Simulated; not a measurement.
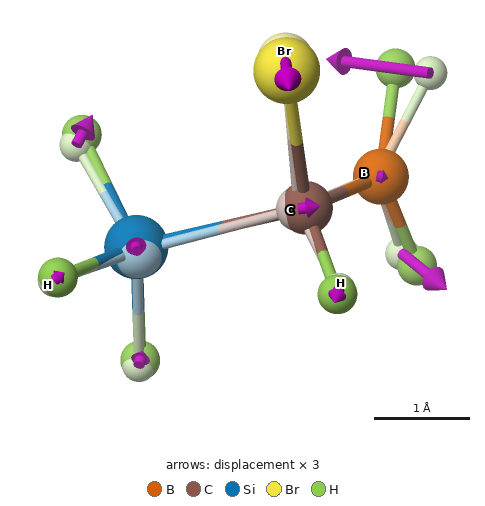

This is a relaxation of CH$_{6}$BBrSi (coarse preliminary run). The starting structure is drawn faded, the final one solid; purple arrows show the displacements, magnified 3 times. The two geometries are superimposed by the best rigid fit.

The picture is a ball-and-stick view, seen from a free direction.

The start comes from a force field.

Method: RKS PBE-D4/def2-SVP. (force threshold 0.03 eV/Å; at most 200 steps)

Question: Atoms of which element are displaced furthest, and by how much?

Answer: Hydrogen: up to 0.46 Å, against 0.22 Å for bromine.

Question: What happened in the run?

Answer: The largest move after the best rigid fit is that of an H atom, 0.46 Å. By element the largest moves are H 0.46 Å, Br 0.22 Å, C 0.08 Å, Si 0.08 Å, B 0.04 Å. Near-neighbour distances that change, for instance: C–Si 1.837 → 1.936 Å, H–Si 1.461 → 1.500 Å, Br–C 1.939 → 1.974 Å, C–H 1.085 → 1.109 Å. Among the angles between lasting bonds that change: B–C–Br 110.0° → 117.2°, C–B–H 122.7° → 117.4°, H–B–H 115.1° → 120.2°. Among other motions, groups turn about B–C by about 20°. The energy falls by 25.2 kJ/mol in 7 geometry steps. Largest force component: 1.3 eV/Å at the start, 0.022 eV/Å at the end.

The run behind this (10 atoms in its input) took 11 s of wall time on 4 threads of Arm Neoverse V1. Launch command: `dft run in.yaml --threads 4 --pin off --events-out ev --progress --plain --max-ram 10444MiB`. The host was shared, and the program was a development build.
